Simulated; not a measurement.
# Run report: Ti₂₄O₄₇H (charge +1), single-point calculation (part 1 of 2)

System: Ti₂₄O₄₇H (defect cell, 72 atoms in the cell, total charge +1).
Method: DFT, HSE06, PAW, plane waves (unnamed code).

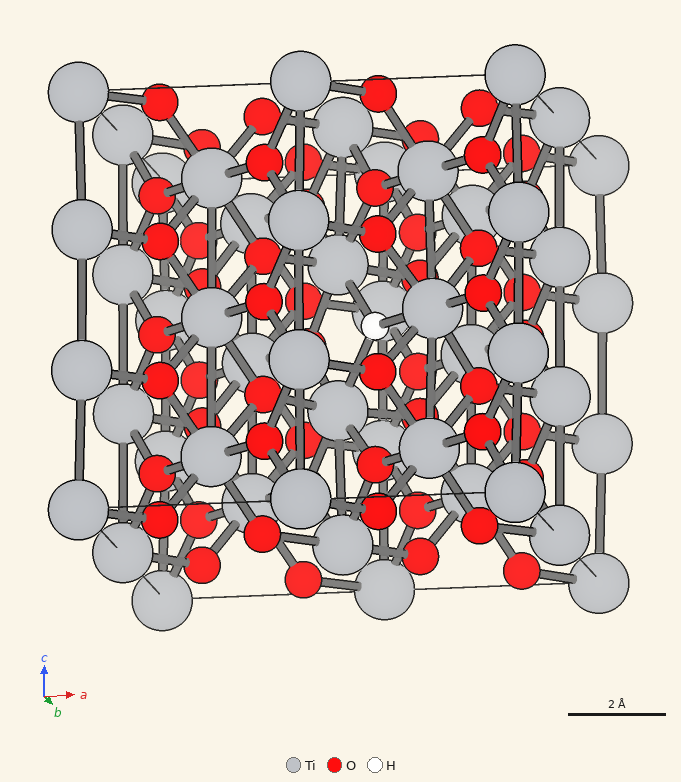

The structure as given in the input (ball-and-stick view of the cell of the calculation, seen at an oblique angle).

## Input file
```yaml
crystal:
  lattice:
    - [9.182828, 0.000000, 0.000000]
    - [0.000000, 9.182828, 0.000000]
    - [0.000000, 0.000000, 8.816612]
  atoms:
    - { symbol: Ti, position: [0.993383, 0.006120, 0.998731] }
    - { symbol: Ti, position: [0.002577, 0.997129, 0.330214] }
    - { symbol: Ti, position: [0.003513, 0.997822, 0.667493] }
    - { symbol: Ti, position: [0.000948, 0.496824, 0.002623] }
    - { symbol: Ti, position: [0.001326, 0.502651, 0.335784] }
    - { symbol: Ti, position: [0.000806, 0.498831, 0.668709] }
    - { symbol: Ti, position: [0.503715, 0.999595, 0.002272] }
    - { symbol: Ti, position: [0.499656, 0.000799, 0.336116] }
    - { symbol: Ti, position: [0.499345, 0.997585, 0.668901] }
    - { symbol: Ti, position: [0.505269, 0.494408, 0.999427] }
    - { symbol: Ti, position: [0.491337, 0.508655, 0.324363] }
    - { symbol: Ti, position: [0.491356, 0.509497, 0.674380] }
    - { symbol: Ti, position: [0.250741, 0.247899, 0.168171] }
    - { symbol: Ti, position: [0.251631, 0.250621, 0.501390] }
    - { symbol: Ti, position: [0.252147, 0.247873, 0.834843] }
    - { symbol: Ti, position: [0.247364, 0.755469, 0.166039] }
    - { symbol: Ti, position: [0.248980, 0.751064, 0.501128] }
    - { symbol: Ti, position: [0.244913, 0.753021, 0.836000] }
    - { symbol: Ti, position: [0.749925, 0.252914, 0.168493] }
    - { symbol: Ti, position: [0.759559, 0.240493, 0.500079] }
    - { symbol: Ti, position: [0.747151, 0.250814, 0.831844] }
    - { symbol: Ti, position: [0.750644, 0.748743, 0.167263] }
    - { symbol: Ti, position: [0.750344, 0.749108, 0.500616] }
    - { symbol: Ti, position: [0.753069, 0.748058, 0.833814] }
    - { symbol: O, position: [0.151213, 0.152836, 0.999938] }
    - { symbol: O, position: [0.152618, 0.151636, 0.333228] }
    - { symbol: O, position: [0.152764, 0.151560, 0.666627] }
    - { symbol: O, position: [0.152497, 0.652707, 0.999888] }
    - { symbol: O, position: [0.153488, 0.652069, 0.333017] }
    - { symbol: O, position: [0.153615, 0.651580, 0.666227] }
    - { symbol: O, position: [0.651711, 0.153673, 0.999634] }
    - { symbol: O, position: [0.649747, 0.156259, 0.334723] }
    - { symbol: O, position: [0.650105, 0.155520, 0.664476] }
    - { symbol: O, position: [0.652739, 0.650987, 0.999883] }
    - { symbol: O, position: [0.652107, 0.649550, 0.334277] }
    - { symbol: O, position: [0.652046, 0.649622, 0.665482] }
    - { symbol: O, position: [0.349060, 0.347340, 0.999976] }
    - { symbol: O, position: [0.350680, 0.347875, 0.334279] }
    - { symbol: O, position: [0.350445, 0.348160, 0.665556] }
    - { symbol: O, position: [0.347338, 0.847515, 0.999534] }
    - { symbol: O, position: [0.348418, 0.846638, 0.333074] }
    - { symbol: O, position: [0.348178, 0.846511, 0.666317] }
    - { symbol: O, position: [0.846388, 0.348357, 0.999512] }
    - { symbol: O, position: [0.844485, 0.350052, 0.334817] }
    - { symbol: O, position: [0.843929, 0.350295, 0.664540] }
    - { symbol: O, position: [0.847226, 0.848864, 0.000060] }
    - { symbol: O, position: [0.848588, 0.847311, 0.333204] }
    - { symbol: O, position: [0.848441, 0.847418, 0.666718] }
    - { symbol: O, position: [0.097952, 0.401622, 0.167032] }
    - { symbol: O, position: [0.097438, 0.401187, 0.499651] }
    - { symbol: O, position: [0.097867, 0.401481, 0.832488] }
    - { symbol: O, position: [0.096973, 0.903278, 0.165188] }
    - { symbol: O, position: [0.098520, 0.901567, 0.499555] }
    - { symbol: O, position: [0.096787, 0.903188, 0.833894] }
    - { symbol: O, position: [0.597104, 0.403460, 0.168065] }
    - { symbol: O, position: [0.596497, 0.403157, 0.830860] }
    - { symbol: O, position: [0.598680, 0.902198, 0.167048] }
    - { symbol: O, position: [0.598886, 0.902656, 0.499523] }
    - { symbol: O, position: [0.598304, 0.902086, 0.832593] }
    - { symbol: O, position: [0.402018, 0.097089, 0.165917] }
    - { symbol: O, position: [0.401023, 0.096206, 0.499804] }
    - { symbol: O, position: [0.401995, 0.097283, 0.833095] }
    - { symbol: O, position: [0.401364, 0.598116, 0.164486] }
    - { symbol: O, position: [0.405723, 0.594410, 0.499414] }
    - { symbol: O, position: [0.401859, 0.598792, 0.834761] }
    - { symbol: O, position: [0.901303, 0.098686, 0.168120] }
    - { symbol: O, position: [0.903138, 0.096938, 0.499582] }
    - { symbol: O, position: [0.901383, 0.098803, 0.831023] }
    - { symbol: O, position: [0.902837, 0.597999, 0.166042] }
    - { symbol: O, position: [0.903875, 0.599043, 0.499814] }
    - { symbol: O, position: [0.902979, 0.598074, 0.833229] }
    - { symbol: H, position: [0.596541, 0.403599, 0.499785] }
  symmetry: { detect: false }
kpoints:
  mp_grid: { grid: [1, 1, 1], shift: [0.25, 0.25, 0.25] }
hamiltonian:
  xc: hse06
total_charge: 1
scf:
  occupations: { method: fermi_dirac, width: 0.01 }
output:
  forces: true
  eigenvalues: true
  populations: true
  charged_corrections: { epsilon: 100 }
  eigenstates: { kpoints: [[0.25, 0.25, 0.25]], e_range: [-6.0, 6.0], localisation: true }
```

Run on 8 threads of AMD EPYC, 18 GiB of memory available, shared host.

Launch command:
```bash
dft run in.yaml --threads 8 --pin off --max-ram 17100MiB --runs-dir r --events-out ev --progress --plain
```

## Output
```
Pseudopotentials: kind: paw
Functional definition: HSE06
  parameter a = 0.25
  parameter omega = 0.11/bohr
  exchange = pbe_x - a*pbe_x_sr(omega) + a*exact_x_sr(omega)
  correlation = pbe_c
Crystal: 72 atoms, lattice volume = 743.455 Å³
Basis set: ecut = 420 eV, 14577 PW (Γ), exchange–correlation on 128×128×120 points (8 copies of the dense FFT grid, shifted against one another)
Bands: 357, of which v1, the nominal top of the filled ones, is band 285 counted from 1 (284 counted from 0)
Symmetry: 1 space group operations
k-points: 1
Non-local potential: Ti, projectors of the file, l = 0: 3, l = 1: 2, l = 2: 3, l = 3: 1
Non-local potential: O, projectors of the file, l = 0: 2, l = 1: 2, l = 2: 1
Non-local potential: H, projectors of the file, l = 0: 2, l = 1: 1
PAW form: soft (Blöchl's): semilocal exchange-correlation on the pseudo side does not see the compensation charge
PAW frozen core: Ti, regenerated for the run's functional, and the local potential with it (the file was generated under x = pbe(κ = 0.804, μ = 0.2195149727645171), c = pbe(β = 0.06672455060314922))
PAW frozen core: O, regenerated for the run's functional, and the local potential with it (the file was generated under x = pbe(κ = 0.804, μ = 0.2195149727645171), c = pbe(β = 0.06672455060314922))
PAW one-centre angular grid: Ti, 590 points (default); XC on 64 Gauss nodes
PAW one-centre angular grid: O, 110 points (default); XC on 96 Gauss nodes
PAW one-centre angular grid: H, 110 points (default); XC on 64 Gauss nodes
Initial density: superposition of atomic densities (neutral atoms scaled as one to the charged cell's electrons: chi_scale 0, normalization atom), corrected by the library's trained network
Initial wavefunctions: pseudopotential atomic-orbital guess
Functional: x = pbe(κ = 0.804, μ = 0.2195149727645171), c = pbe(β = 0.06672455060314922), warm-up for x = pbe(κ = 0.804, μ = 0.2195149727645171) + 0.25 (exact − pbe) at short range (hse, ω = 0.20786987370883472 Å⁻¹), c = pbe(β = 0.06672455060314922); HSE06 as pw.x's `hse` composes it (authors' and Libxc's form: `xc: wpbeh`)
SCF iter   1: F=—  HF=-86785.354558 eV  |F-HF|=—  |Δ(HF+E_count)|=         —  Δρ=4.16e-3  dr2=1.25e-1  ethr=1.77e-3  ⟨swp⟩=5.0  Hψ=1451  notcnv=0
preconditioner: auto → none  [insulator: Δε(μ)=2.181 eV  Ē_g=9.446 eV  σ=0.010 eV  W_gap=1.00  n_scr=234 (ndim 8)  ℏωp=26.5 eV  f_vac=0.017  D(μ)=0.00/eV (n_scr^D=0)]
SCF iter   2: F=—  HF=-86785.379797 eV  |F-HF|=—  |Δ(HF+E_count)|=   2.52e-2  Δρ=4.83e-3  dr2=1.90e-1  ethr=2.19e-5  ⟨swp⟩=5.0  Hψ=1264  notcnv=0
SCF iter   3: F=—  HF=-86785.351632 eV  |F-HF|=—  |Δ(HF+E_count)|=   2.82e-2  Δρ=1.50e-3  dr2=1.86e-2  ethr=2.19e-5  ⟨swp⟩=5.0  Hψ=1067  notcnv=0
SCF iter   4: F=—  HF=-86785.352517 eV  |F-HF|=—  |Δ(HF+E_count)|=   8.85e-4  Δρ=6.70e-4  dr2=5.58e-3  ethr=3.26e-6  ⟨swp⟩=5.0  Hψ=957  notcnv=0
SCF iter   5: F=—  HF=-86785.352257 eV  |F-HF|=—  |Δ(HF+E_count)|=   2.60e-4  Δρ=2.88e-4  dr2=5.84e-4  ethr=9.79e-7  ⟨swp⟩=4.0  Hψ=884  notcnv=0
SCF iter   6: F=-86785.352454 eV  HF=-86785.352658 eV  |F-HF|=2.05e-4  |Δ(HF+E_count)|=   4.02e-4  Δρ=1.90e-4  dr2=3.40e-4  ethr=1.02e-7  ⟨swp⟩=4.0  Hψ=822  notcnv=0
SCF 1 stopped early in 6 iterations: F = -86785.352454 eV  dr2 = 3.40e-4
  greatest PAW one-centre occupation: 0.999 electrons in one spin orbital (limit 2), on the Ti atom at site 1 (counted from 0), in its partial waves of l = 0
Initial density: handed on by an earlier stage of this run
Initial wavefunctions: those handed on with the density
Functional: x = pbe(κ = 0.804, μ = 0.2195149727645171) + 0.25 (exact − pbe) at short range (hse, ω = 0.20786987370883472 Å⁻¹), c = pbe(β = 0.06672455060314922); HSE06 as pw.x's `hse` composes it (authors' and Libxc's form: `xc: wpbeh`)
Exchange kernel: α = 0.2500, screened, ω = 0.2079 Å⁻¹, Wigner–Seitz truncation, v(0) = 853.4098 eV·Å³, q-mesh 1×1×1, nearest image of the exchange supercell L = 8.82 Å, pair-density grid 45×45×45, without the augmentation charges, whose exchange is taken in its separable form (sized by the pseudopotential files, 64×64×60 at the most), smooth part of the exchange summed in real space on grids 42×52
Frozen-core exchange: fock
SCF iter   1: F=—  HF=-86771.331352 eV  |F-HF|=—  |Δ(HF+E_count)|=         —  Δρ=3.59e-2  dr2=1.33e1  ethr=5.96e-7  ⟨swp⟩=7.0  Hψ=1916  notcnv=0
preconditioner: auto → none  [insulator: Δε(μ)=4.568 eV  Ē_g=12.477 eV  σ=0.010 eV  W_gap=1.00  n_scr=234 (ndim 8)  ℏωp=26.5 eV  f_vac=0.019  D(μ)=0.00/eV (n_scr^D=0)]
SCF iter   2: F=—  HF=-86769.753525 eV  |F-HF|=—  |Δ(HF+E_count)|=    1.58e0  Δρ=3.65e-2  dr2=9.74e0  ethr=5.96e-7  ⟨swp⟩=6.0  Hψ=1845  notcnv=0
SCF iter   3: F=—  HF=-86767.756445 eV  |F-HF|=—  |Δ(HF+E_count)|=    2.00e0  Δρ=5.02e-3  dr2=2.67e-1  ethr=5.96e-7  ⟨swp⟩=6.0  Hψ=1630  notcnv=0
SCF iter   4: F=—  HF=-86768.330264 eV  |F-HF|=—  |Δ(HF+E_count)|=   5.74e-1  Δρ=4.58e-3  dr2=2.34e-1  ethr=5.96e-7  ⟨swp⟩=5.0  Hψ=1562  notcnv=0
SCF iter   5: F=—  HF=-86768.280235 eV  |F-HF|=—  |Δ(HF+E_count)|=   5.00e-2  Δρ=1.58e-3  dr2=5.15e-2  ethr=5.96e-7  ⟨swp⟩=5.0  Hψ=1510  notcnv=0
SCF iter   6: F=—  HF=-86768.271582 eV  |F-HF|=—  |Δ(HF+E_count)|=   8.65e-3  Δρ=6.91e-4  dr2=1.80e-3  ethr=5.96e-7  ⟨swp⟩=4.0  Hψ=1220  notcnv=0
SCF iter   7: F=—  HF=-86768.278771 eV  |F-HF|=—  |Δ(HF+E_count)|=   7.19e-3  Δρ=3.91e-4  dr2=1.37e-3  ethr=2.12e-7  ⟨swp⟩=4.0  Hψ=1274  notcnv=0
SCF iter   8: F=—  HF=-86768.278528 eV  |F-HF|=—  |Δ(HF+E_count)|=   2.43e-4  Δρ=1.45e-4  dr2=3.91e-4  ethr=2.12e-7  ⟨swp⟩=4.0  Hψ=911  notcnv=0
iter 9 solved again at ethr=2.51e-9 eV; its pass at ethr=6.55e-8 eV (dr2=1.43e-5 eV) is discarded
SCF iter   9: F=-86768.278430 eV  HF=-86768.278449 eV  |F-HF|=1.93e-5  |Δ(HF+E_count)|=   7.90e-5  Δρ=4.60e-5  dr2=3.00e-5  ethr=2.51e-9  ⟨swp⟩=3.0  Hψ=1437  notcnv=0
eigensolver tolerance schedule: the retry pair's looser diagonalisation over-reported the residual by 0.12 of it (diagonalisation noise at 0.13 of the residual, at the tolerance the schedule requests for it); recorded, not acted on — ethr = c·dr2/N_el stays at c = 1.0e-1
SCF 2 stopped early in 9 iterations: F = -86768.278430 eV  dr2 = 3.00e-5
  Residual-converged pass: ⟨swp⟩=4.0  Hψ=930  notcnv=0  max |occ|·‖R‖ = 6.2e-6 eV (tolerance 6.7e-6 eV)  dr2=2.88e-5  dr2_onsite=1.80e-6  max |Δocc| = 0.0e0
  greatest PAW one-centre occupation: 1.000 electrons in one spin orbital (limit 2), on the Ti atom at site 1 (counted from 0), in its partial waves of l = 0
hybrid outer 1: dexx = +6.473e-1 eV, tail = 1.03e-3 eV
SCF iter   1: F=—  HF=-86768.265789 eV  |F-HF|=—  |Δ(HF+E_count)|=         —  Δρ=1.37e-4  dr2=1.06e-4  ethr=9.05e-7  ⟨swp⟩=10.0  Hψ=1008  notcnv=0
preconditioner: auto → none  [insulator: Δε(μ)=3.749 eV  Ē_g=11.733 eV  σ=0.010 eV  W_gap=1.00  n_scr=234 (ndim 8)  ℏωp=26.5 eV  f_vac=0.020  D(μ)=0.00/eV (n_scr^D=0)]
SCF iter   2: F=—  HF=-86768.265769 eV  |F-HF|=—  |Δ(HF+E_count)|=   2.05e-5  Δρ=4.15e-5  dr2=1.25e-5  ethr=1.74e-8  ⟨swp⟩=4.0  Hψ=894  notcnv=0
SCF iter   3: F=—  HF=-86768.265800 eV  |F-HF|=—  |Δ(HF+E_count)|=   3.16e-5  Δρ=2.42e-5  dr2=3.40e-6  ethr=1.63e-9  ⟨swp⟩=5.0  Hψ=1227  notcnv=0
SCF iter   4: F=—  HF=-86768.265800 eV  |F-HF|=—  |Δ(HF+E_count)|=   3.67e-7  Δρ=1.37e-5  dr2=1.94e-6  ethr=5.64e-10  ⟨swp⟩=4.0  Hψ=889  notcnv=0
SCF iter   5: F=—  HF=-86768.265800 eV  |F-HF|=—  |Δ(HF+E_count)|=   4.40e-7  Δρ=2.75e-6  dr2=2.02e-7  ethr=3.08e-10  ⟨swp⟩=3.0  Hψ=764  notcnv=0
SCF iter   6: F=—  HF=-86768.265802 eV  |F-HF|=—  |Δ(HF+E_count)|=   2.08e-6  Δρ=8.23e-6  dr2=4.60e-7  ethr=5.16e-12  ⟨swp⟩=6.0  Hψ=1429  notcnv=0
SCF iter   7: F=—  HF=-86768.265802 eV  |F-HF|=—  |Δ(HF+E_count)|=   1.15e-7  Δρ=1.73e-6  dr2=6.75e-8  ethr=5.16e-12  ⟨swp⟩=5.0  Hψ=1066  notcnv=0
SCF iter   8: F=-86768.265802 eV  HF=-86768.265802 eV  |F-HF|=1.84e-8  |Δ(HF+E_count)|=   1.58e-7  Δρ=2.23e-6  dr2=2.60e-8  ethr=5.16e-12  ⟨swp⟩=7.0  Hψ=1182  notcnv=0  defer=1
SCF 3 converged in 8 iterations: F = -86768.265802 eV  dr2 = 2.60e-8
  Residual-converged pass: ⟨swp⟩=2.0  Hψ=639  notcnv=0  max |occ|·‖R‖ = 1.7e-6 eV (tolerance 2.7e-6 eV)  dr2=2.61e-8  dr2_onsite=2.73e-9  max |Δocc| = 0.0e0
```

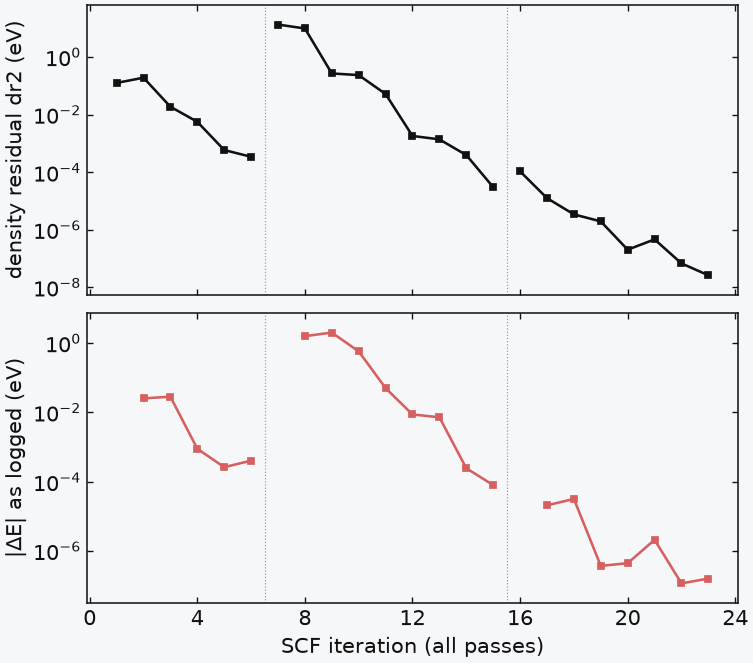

Convergence of the self-consistent field: density residual dr2 and size of the energy change against the SCF iteration. The run starts with a semilocal functional; after that each stretch between dotted lines is one SCF of the hybrid functional between two exact rebuilds of the exchange operator by the outer loop. Early passes are stopped at a loose threshold. The passes take 6, 9 and 8 iterations.
